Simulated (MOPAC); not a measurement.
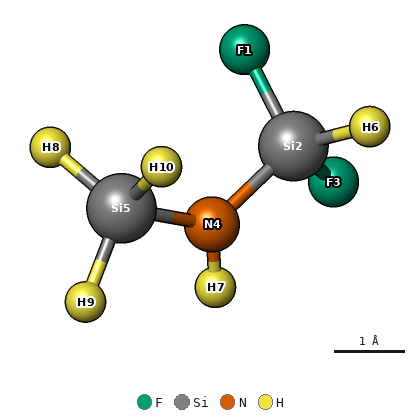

*The structure as given in the input (ball-and-stick view, seen at a tilt; atoms are numbered from 1 in the order of the input).*

Run report: Si$_{2}$NH$_{5}$F$_{2}$, geometry relaxation (part 1 of 3)

Si$_{2}$NH$_{5}$F$_{2}$, computed with PM6-DH+, closed shell, dispersion DH+, COSMO solvent acetone (MOPAC 23.2.5).

The geometry comes from this level: GFN2-xTB.

**The input (job.mop)**
```
PM6-DH+ RELSCF=0.0001 PL DAMP=0.5 GNORM=0.05 EPS=20.5 ++
ITRY=60 LBFGS CYCLES=200 CAMP-KING AUX(PRECISION=6) T=10M THREADS=1

F[SiH](F)N[SiH3]
F      0.510900 1    -1.384010 1    -1.731110 1
Si    -0.787410 1    -0.733280 1    -1.070210 1
F     -1.554810 1    -0.064930 1    -2.300440 1
N     -0.330880 1     0.521040 1    -0.007630 1
Si     0.918970 1     0.514740 1     1.206230 1
H     -1.591320 1    -1.801650 1    -0.536200 1
H     -0.829220 1     1.386570 1    -0.125820 1
H      2.239620 1     0.500790 1     0.577600 1
H      0.696150 1     1.745190 1     1.965050 1
H      0.728000 1    -0.684460 1     2.022530 1
```

Machine: 1 thread of Intel Xeon @ 2.50GHz (Skylake/Cascade Lake), 176 GiB of memory available, shared host.

Command:
```bash
mopac job.mop
```

**What the program printed**
```
MOPAC v23.2.5
PM6-DH+ CALCULATION RESULTS

 *  PM6-DH+    - CORRECT DISPERSION AND HYDROGEN BOND TERMS USING PM6-DH+
 *  EPS=20.5   - USE COSMO IMPLICIT SOLVATION MODEL
 *  CAMP,KING- THE CAMP-KING CONVERGER TO BE USED
 *  LBFGS      - USE THE LBFGS GEOMETRY OPTIMIZER
 *  THREADS=1  - MULTI-THREADING NOT USED
 *  CYCLES=    - DO A MAXIMUM OF 200 STEPS
 *  GNORM      - EXIT WHEN GRADIENT NORM DROPS BELOW 0.050
 *  RELSCF     - DEFAULT SCF CRITERION MULTIPLIED BY 0.0001
 *              (DEFAULT SCF CRITERION = 0.00010)
 *  ITRY=      - DO A MAXIMUM OF    60 ITERATIONS FOR SCF
 *  DAMP=      - DAMP SCF OSCILLATIONS USING DAMP=  0.50
 *  AUX        - OUTPUT AUXILIARY INFORMATION
 *  PL         - MONITOR CONVERGENCE IN DENSITY MATRIX
PM6-DH+ RELSCF=0.0001 PL DAMP=0.5 GNORM=0.05 EPS=20.5 ITRY=60 LBFGS CYCLES=200 CAMP-KING AUX(PRECISION=6) T=10M THREADS=1

 F[SiH](F)N[SiH3]
   ATOM   CHEMICAL          X               Y               Z
  NUMBER   SYMBOL      (ANGSTROMS)     (ANGSTROMS)     (ANGSTROMS)

     1       F          0.51090000  *  -1.38401000  *  -1.73111000  *
     2      Si         -0.78741000  *  -0.73328000  *  -1.07021000  *
     3       F         -1.55481000  *  -0.06493000  *  -2.30044000  *
     4       N         -0.33088000  *   0.52104000  *  -0.00763000  *
     5      Si          0.91897000  *   0.51474000  *   1.20623000  *
     6       H         -1.59132000  *  -1.80165000  *  -0.53620000  *
     7       H         -0.82922000  *   1.38657000  *  -0.12582000  *
     8       H          2.23962000  *   0.50079000  *   0.57760000  *
     9       H          0.69615000  *   1.74519000  *   1.96505000  *
    10       H          0.72800000  *  -0.68446000  *   2.02253000  *

          CARTESIAN COORDINATES

    NO.       ATOM           X           Y           Z

     1         F          0.5109     -1.3840     -1.7311
     2        Si         -0.7874     -0.7333     -1.0702
     3         F         -1.5548     -0.0649     -2.3004
     4         N         -0.3309      0.5210     -0.0076
     5        Si          0.9190      0.5147      1.2062
     6         H         -1.5913     -1.8016     -0.5362
     7         H         -0.8292      1.3866     -0.1258
     8         H          2.2396      0.5008      0.5776
     9         H          0.6962      1.7452      1.9650
    10         H          0.7280     -0.6845      2.0225

 "Third-Generation Hydrogen-Bonding Corrections for Semiempirical QM Methods and Force Fields"

           Empirical Formula: H5 N F2 Si2  =    10 atoms

      MOLECULAR POINT GROUP   :   C1

      RHF CALCULATION, NO. OF DOUBLY OCCUPIED LEVELS = 16

          Geometry optimization using L-BFGS

          *********************************************
          *                                           *
          *                 WARNING                   *
          *                                           *
          *********************************************

          Dispersion parameters missing for Silicon

          *********************************************
          *                                           *
          *              END OF WARNING               *
          *                                           *
          *********************************************

  SCF CRITERION =    0.1000E-07
 ITERATION   1 PLS= 0.100E+01 0.000E+00 ENERGY     3537.077861 DELTAE 3437.0778608
 ITERATION   2 PLS= 0.107E+01 0.000E+00 ENERGY      -60.251143 DELTAE-3597.3290035
 ITERATION   3 PLS= 0.979E-01 0.000E+00 ENERGY     -143.535225 DELTAE  -83.2840819
 ITERATION   4 PLS= 0.681E-01 0.000E+00 ENERGY     -353.204354 DELTAE -209.6691290
 ITERATION   5 PLS= 0.200E-01 0.000E+00 ENERGY     -214.166726 DELTAE  139.0376279
 ITERATION   6 PLS= 0.137E-01 0.000E+00 ENERGY     -216.174868 DELTAE   -2.0081422
 ITERATION   7 PLS= 0.928E-02 0.000E+00 ENERGY     -222.459607 DELTAE   -6.2847386
 ITERATION   8 PLS= 0.461E-02 0.000E+00 ENERGY     -218.718611 DELTAE    3.7409958
 ITERATION   9 PLS= 0.393E-02 0.000E+00 ENERGY     -218.842056 DELTAE   -0.1234457
 ITERATION  10 PLS= 0.333E-02 0.000E+00 ENERGY     -219.894471 DELTAE   -1.0524142
[... 773 lines of further cycles ...]
 ITERATION   4 PLS= 0.765E-03 0.000E+00 ENERGY     -225.767415 DELTAE   -0.0052120
 ITERATION   5 PLS= 0.625E-04 0.000E+00 ENERGY     -225.765911 DELTAE    0.0015043
 ITERATION   6 PLS= 0.233E-04 0.000E+00 ENERGY     -225.765913 DELTAE   -0.0000016
 CYCLE:    82 TIME:   0.008 TIME LEFT:  9.98M  GRAD.:     5.509 HEAT: -225.7659
 ITERATION   1 PLS= 0.919E-05 0.000E+00 ENERGY     -225.198473 DELTAE -325.1984729
 ITERATION   2 PLS= 0.783E-02 0.000E+00 ENERGY     -225.725499 DELTAE   -0.5270258
 ITERATION   3 PLS= 0.235E-02 0.000E+00 ENERGY     -225.756716 DELTAE   -0.0312173
 ITERATION   4 PLS= 0.635E-03 0.000E+00 ENERGY     -225.760246 DELTAE   -0.0035301
 ITERATION   5 PLS= 0.685E-04 0.000E+00 ENERGY     -225.759243 DELTAE    0.0010027
 ITERATION   6 PLS= 0.206E-04 0.000E+00 ENERGY     -225.759245 DELTAE   -0.0000013

           HEAT OF FORMATION IS ESSENTIALLY STATIONARY
 ITERATION   1 PLS= 0.889E-05 0.000E+00 ENERGY     -193.698405 DELTAE -293.6984049
 ITERATION   2 PLS= 0.513E-01 0.000E+00 ENERGY     -224.191492 DELTAE  -30.4930872
 ITERATION   3 PLS= 0.129E-01 0.000E+00 ENERGY     -225.718281 DELTAE   -1.5267894
 ITERATION   4 PLS= 0.287E-02 0.000E+00 ENERGY     -225.834547 DELTAE   -0.1162651
 ITERATION   5 PLS= 0.410E-03 0.000E+00 ENERGY     -225.808429 DELTAE    0.0261171
 ITERATION   6 PLS= 0.185E-03 0.000E+00 ENERGY     -225.808515 DELTAE   -0.0000858
 ITERATION   7 PLS= 0.597E-04 0.000E+00 ENERGY     -225.808534 DELTAE   -0.0000192
 ITERATION   8 PLS= 0.145E-04 0.000E+00 ENERGY     -225.808528 DELTAE    0.0000061
 ITERATION   9 PLS= 0.450E-05 0.000E+00 ENERGY     -225.808528 DELTAE   -0.0000000

          CURRENT BEST VALUE OF HEAT OF FORMATION =   -225.808528

 PM6-DH+ RELSCF=0.0001 PL DAMP=0.5 GNORM=0.05 EPS=20.5 ITRY=60 LBFGS CYCLES=200 CAMP-KING AUX(PRECISION=6) T=10M THREADS=1

 F[SiH](F)N[SiH3]
  F     0.53192674 +1  -1.61858616 +1  -1.48772452 +1
 Si    -0.73855515 +1  -0.73065011 +1  -1.13435009 +1
  F    -1.22195609 +1  -0.09983274 +1  -2.50849003 +1
  N    -0.43451741 +1   0.43158697 +1   0.06313168 +1
 Si     0.92589076 +1   0.57475987 +1   1.18621059 +1
  H    -1.77317378 +1  -1.63669435 +1  -0.74019205 +1
  H    -1.16894728 +1   1.18637159 +1   0.10850597 +1
  H     2.17350357 +1   0.81209330 +1   0.44242039 +1
  H     0.64337614 +1   1.72102137 +1   2.06382428 +1
  H     1.06246232 +1  -0.64006042 +1   2.00668101 +1

 -------------------------------------------------------------------------------
 PM6-DH+ RELSCF=0.0001 PL DAMP=0.5 GNORM=0.05 EPS=20.5 ITRY=60 LBFGS CYCLES=200 CAMP-KING AUX(PRECISION=6) T=10M THREADS=1

 F[SiH](F)N[SiH3]

     HERBERTS TEST WAS SATISFIED IN BFGS
     SCF FIELD WAS ACHIEVED

                              PM6-DH+ CALCULATION

          FINAL HEAT OF FORMATION =       -225.80853 KCAL/MOL =    -944.78288 KJ/MOL
          VAN DER WAALS AREA      =        138.14 SQUARE ANGSTROMS

          DIELECTRIC ENERGY       =         -0.23684 EV
          COSMO AREA              =        138.14 SQUARE ANGSTROMS
          COSMO VOLUME            =        132.82 CUBIC ANGSTROMS

          GRADIENT NORM           =          1.90699          =       0.60304 PER ATOM
          IONIZATION POTENTIAL    =         10.395172 EV
          HOMO LUMO ENERGIES (EV) =        -10.395  0.179
          NO. OF FILLED LEVELS    =         16
          MOLECULAR WEIGHT        =        113.2140         POINT GROUP:  C1

          MOLECULAR DIMENSIONS (Angstroms)

            Atom       Atom       Distance
            H     9    F     3     5.26318
            H     6    H     8     3.50097
            H     7    F     1     3.01911

          SCF CALCULATIONS        =         85

          WALL-CLOCK TIME         =      1.059 SECONDS
          COMPUTATION TIME        =      1.003 SECONDS

   ATOM   CHEMICAL          X               Y               Z
  NUMBER   SYMBOL      (ANGSTROMS)     (ANGSTROMS)     (ANGSTROMS)

     1       F          0.53192674  *  -1.61858616  *  -1.48772452  *
     2      Si         -0.73855515  *  -0.73065011  *  -1.13435009  *
     3       F         -1.22195609  *  -0.09983274  *  -2.50849003  *
     4       N         -0.43451741  *   0.43158697  *   0.06313168  *
     5      Si          0.92589076  *   0.57475987  *   1.18621059  *
     6       H         -1.77317378  *  -1.63669435  *  -0.74019205  *
     7       H         -1.16894728  *   1.18637159  *   0.10850597  *
     8       H          2.17350357  *   0.81209330  *   0.44242039  *
     9       H          0.64337614  *   1.72102137  *   2.06382428  *
    10       H          1.06246232  *  -0.64006042  *   2.00668101  *

                             CARTESIAN COORDINATES

   1    F        0.531926739    -1.618586165    -1.487724517
   2   Si       -0.738555150    -0.730650113    -1.134350094
   3    F       -1.221956087    -0.099832736    -2.508490028
   4    N       -0.434517414     0.431586968     0.063131685
   5   Si        0.925890757     0.574759872     1.186210593
   6    H       -1.773173778    -1.636694346    -0.740192051
   7    H       -1.168947281     1.186371590     0.108505972
   8    H        2.173503571     0.812093296     0.442420395
   9    H        0.643376137     1.721021367     2.063824282
  10    H        1.062462318    -0.640060422     2.006681008

           Empirical Formula: H5 N F2 Si2  =    10 atoms

      MOLECULAR POINT GROUP   :   C1

                  EIGENVALUES
 -40.76572 -40.54747 -29.88132 -18.59961 -17.91744 -16.28176 -16.10958 -15.84981
 -15.78626 -15.44606 -14.99830 -13.44081 -12.24528 -11.74105 -11.14709 -10.39517
   0.17867   0.51548   0.60248   1.00172   1.06485   1.15812   1.26093   1.42195
   1.72534   1.79070   2.68855   2.99514   4.21702   4.22894   4.80211   4.89715
   5.02122   5.19387   6.33924

              NET ATOMIC CHARGES AND DIPOLE CONTRIBUTIONS

  ATOM NO.   TYPE          CHARGE      No. of ELECS.   s-Pop       p-Pop       d-Pop
    1          F          -0.327628        7.3276     1.93120     5.39643
    2         Si           0.593673        3.4063     0.98822     1.07229     1.34582
    3          F          -0.316042        7.3160     1.93121     5.38483
    4          N          -0.586083        5.5861     1.51386     4.07222
    5         Si           0.339411        3.6606     1.16563     1.72681     0.76815
    6          H           0.057334        0.9427     0.94267
    7          H           0.315618        0.6844     0.68438
    8          H          -0.034742        1.0347     1.03474
    9          H          -0.014707        1.0147     1.01471
   10          H          -0.026834        1.0268     1.02683
 DIPOLE           X         Y         Z       TOTAL
 POINT-CHG.    -1.161     1.510     4.153     4.569
 HYBRID         0.026     0.407    -1.596     1.648
 SUM           -1.135     1.918     2.557     3.391

          ATOMIC ORBITAL ELECTRON POPULATIONS

     Atom    s        px        py        pz      x^2-y^2     xz        z^2       yz        xy
    1  F   1.93120   1.73511   1.78872   1.87260
    2 Si   0.98822   0.36032   0.39493   0.31704   0.15858   0.21236   0.31665   0.29087   0.36737
    3  F   1.93121   1.84421   1.84725   1.69337
    4  N   1.51386   1.32943   1.34091   1.40188
    5 Si   1.16563   0.49962   0.67634   0.55084   0.21409   0.18365   0.05822   0.25515   0.05705
    6  H   0.94267
    7  H   0.68438
    8  H   1.03474
    9  H   1.01471
   10  H   1.02683

 *                    *
 * JOB ENDED NORMALLY *
 *                    *

 TOTAL JOB TIME:             1.06 SECONDS

 == MOPAC DONE ==
```

**Trajectory as extended XYZ (Å, eV, eV/Å), 47 of the 82 frames kept, from step=0 to step=81**
```
10
Properties=species:S:1:pos:R:3:forces:R:3 step=0 energy=-9.67262
F     0.5109   -1.3840   -1.7311   -0.1570  -0.1581   0.0354
Si   -0.7874   -0.7333   -1.0702    0.2620   0.2970  -0.4845
F    -1.5548   -0.0649   -2.3004   -0.0738  -0.3131   0.0788
N    -0.3309    0.5210   -0.0076   -0.0674  -0.9378  -0.1636
Si    0.9190    0.5147    1.2062    0.1734  -0.1608   0.1898
H    -1.5913   -1.8016   -0.5362    0.0724   0.1861   0.0004
H    -0.8292    1.3866   -0.1258   -0.6326   1.0060  -0.1307
H     2.2396    0.5008    0.5776    0.1645   0.0421   0.0570
H     0.6962    1.7452    1.9650    0.1303   0.0859   0.2049
H     0.7280   -0.6845    2.0225    0.1284  -0.0474   0.2126
10
Properties=species:S:1:pos:R:3:forces:R:3 step=2 energy=-9.72615
F     0.5065   -1.3923   -1.7316    0.0410  -0.2344  -0.0961
Si   -0.7800   -0.7283   -1.0890    0.0609   0.1196  -0.0571
F    -1.5599   -0.0770   -2.3007   -0.1839  -0.1732  -0.1767
N    -0.3392    0.5027   -0.0112   -0.2026   0.1389   0.0269
Si    0.9237    0.5087    1.2122   -0.0954  -0.0266  -0.0417
H    -1.5866   -1.7913   -0.5375    0.1095   0.2163  -0.0596
H    -0.8475    1.4140   -0.1290   -0.0865   0.0078   0.0060
H     2.2470    0.5027    0.5804    0.1023   0.0343   0.0696
H     0.7021    1.7478    1.9734    0.1254  -0.0272   0.1150
H     0.7340   -0.6870    2.0328    0.1293  -0.0554   0.2138
10
Properties=species:S:1:pos:R:3:forces:R:3 step=4 energy=-9.72615
F     0.5065   -1.3923   -1.7316    0.0411  -0.2345  -0.0962
Si   -0.7800   -0.7283   -1.0890    0.0607   0.1193  -0.0572
F    -1.5599   -0.0770   -2.3007   -0.1840  -0.1732  -0.1768
N    -0.3392    0.5027   -0.0112   -0.2024   0.1392   0.0273
Si    0.9237    0.5087    1.2122   -0.0957  -0.0266  -0.0419
H    -1.5866   -1.7913   -0.5375    0.1096   0.2164  -0.0597
H    -0.8475    1.4140   -0.1290   -0.0865   0.0077   0.0060
H     2.2470    0.5027    0.5804    0.1024   0.0343   0.0696
H     0.7021    1.7478    1.9734    0.1254  -0.0272   0.1150
H     0.7340   -0.6870    2.0328    0.1293  -0.0554   0.2138
10
Properties=species:S:1:pos:R:3:forces:R:3 step=5 energy=-9.73921
F     0.5064   -1.4010   -1.7343    0.0286  -0.1862  -0.0833
Si   -0.7762   -0.7232   -1.0954    0.0188   0.0100  -0.0678
F    -1.5663   -0.0850   -2.3056   -0.1651  -0.1419  -0.1898
N    -0.3467    0.5008   -0.0115   -0.1584   0.3568   0.0819
Si    0.9222    0.5064    1.2127   -0.0844  -0.0056  -0.0308
H    -1.5824   -1.7827   -0.5394    0.1006   0.1995  -0.0504
H    -0.8550    1.4219   -0.1297    0.0088  -0.1746   0.0347
H     2.2517    0.5042    0.5831    0.0209   0.0267   0.0775
H     0.7071    1.7477    1.9788    0.1121  -0.0731   0.0699
H     0.7392   -0.6892    2.0414    0.1181  -0.0115   0.1580
10
Properties=species:S:1:pos:R:3:forces:R:3 step=7 energy=-9.75096
F     0.5049   -1.4523   -1.7532   -0.2846   0.2811   0.1682
Si   -0.7563   -0.6812   -1.1153   -0.1578  -0.8962  -1.0243
F    -1.6088   -0.1390   -2.3524    0.1898  -0.0705   0.1635
N    -0.3752    0.5144   -0.0191    0.2983   0.7301   0.4702
Si    0.9073    0.4986    1.2156    0.1434  -0.0318   0.1034
H    -1.5555   -1.7261   -0.5499    0.0016   0.0763   0.1093
H    -0.8908    1.4326   -0.1254    0.0202  -0.1347   0.0834
H     2.2549    0.5113    0.6070   -0.1582  -0.0140  -0.0091
H     0.7431    1.7293    2.0069   -0.0340  -0.0275   0.0077
H     0.7764   -0.6877    2.0858   -0.0188   0.0871  -0.0723
10
Properties=species:S:1:pos:R:3:forces:R:3 step=9 energy=-9.77566
F     0.5014   -1.4400   -1.7479   -0.0431   0.0471   0.0056
Si   -0.7612   -0.6986   -1.1240   -0.0144  -0.0166  -0.0399
F    -1.5993   -0.1309   -2.3431    0.0284  -0.0492  -0.0462
N    -0.3659    0.5208   -0.0125    0.1016   0.0267  -0.0656
Si    0.9117    0.4999    1.2164    0.0017   0.0139   0.0131
H    -1.5603   -1.7348   -0.5464   -0.0059   0.0340   0.0455
H    -0.8846    1.4285   -0.1249   -0.0230  -0.0579   0.0558
H     2.2517    0.5098    0.6029   -0.0677  -0.0133   0.0016
H     0.7366    1.7318    2.0023    0.0090  -0.0242   0.0419
H     0.7699   -0.6866    2.0772    0.0134   0.0394  -0.0118
10
Properties=species:S:1:pos:R:3:forces:R:3 step=11 energy=-9.78132
F     0.4960   -1.4402   -1.7510    0.0069   0.0072  -0.0198
Si   -0.7616   -0.6942   -1.1315    0.0204   0.0317   0.0145
F    -1.6005   -0.1466   -2.3588    0.0234  -0.0151  -0.0217
N    -0.3520    0.5272   -0.0241   -0.0042  -0.0733  -0.0633
Si    0.9088    0.5017    1.2180    0.0377   0.0058   0.0146
H    -1.5582   -1.7213   -0.5394   -0.0272   0.0059   0.0433
H    -0.8940    1.4197   -0.1142   -0.0471   0.0314   0.0246
H     2.2423    0.5084    0.6055    0.0358  -0.0063  -0.0354
H     0.7425    1.7252    2.0139   -0.0227   0.0173   0.0413
H     0.7767   -0.6801    2.0816   -0.0229  -0.0045   0.0019
10
Properties=species:S:1:pos:R:3:forces:R:3 step=12 energy=-9.78127
F     0.4935   -1.4386   -1.7558    0.0731  -0.0506  -0.0401
Si   -0.7588   -0.6924   -1.1359   -0.1113   0.0203   0.0304
F    -1.5974   -0.1567   -2.3709    0.0322  -0.0147   0.0114
N    -0.3477    0.5298   -0.0364    0.1636  -0.0725   0.1909
Si    0.9150    0.5038    1.2219   -0.1859   0.0245  -0.1779
H    -1.5613   -1.7125   -0.5288    0.0298   0.0442  -0.0101
H    -0.9032    1.4132   -0.1041   -0.0572   0.0688  -0.0024
H     2.2421    0.5068    0.6013    0.0838   0.0046  -0.0305
H     0.7415    1.7231    2.0253   -0.0109   0.0083   0.0112
H     0.7762   -0.6765    2.0834   -0.0172  -0.0328   0.0170
```
